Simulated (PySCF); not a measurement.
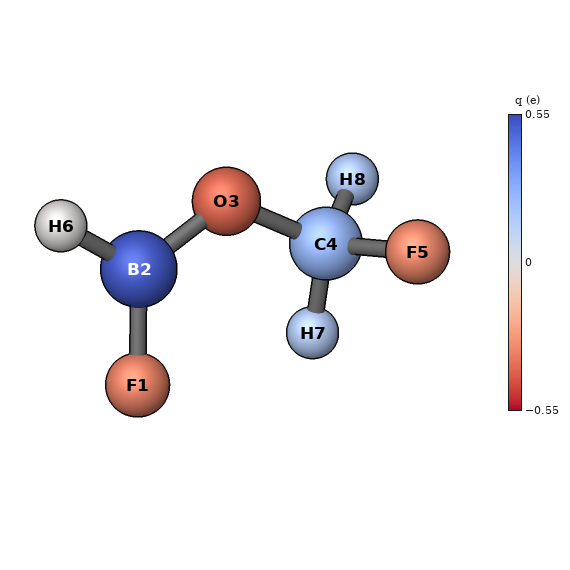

Atoms are coloured by their IAO charges. The geometry was computed by an optimisation with GFN2-xTB. No frequency run is at hand to confirm it as a minimum. Properties computed with PBE0/pcSseg-1, gas phase (PySCF 2.14.0).

**Which atom carries the highest charge (most positive or least negative)?**

B2 (0.50 e).

**And the lowest?**

O3 (−0.39 e).

List the IAO charges.

```csv
atom,value (e)
F1,−0.33
B2,0.50
O3,−0.39
C4,0.23
F5,−0.31
H6,−0.01
H7,0.14
H8,0.16
```

The geometry is semi-empirical. Around B such bond lengths and angles can be off by a tenth of an ångström or more and by several degrees, and values that hang on the shape move with them.

Run time: the PBE0/pcSseg-1 NMR shielding run behind this (8 atoms in its input) needed 6.1 s of wall time on one thread of Arm Neoverse V1, with a peak memory of 0.44 GiB. The host was shared with other jobs.
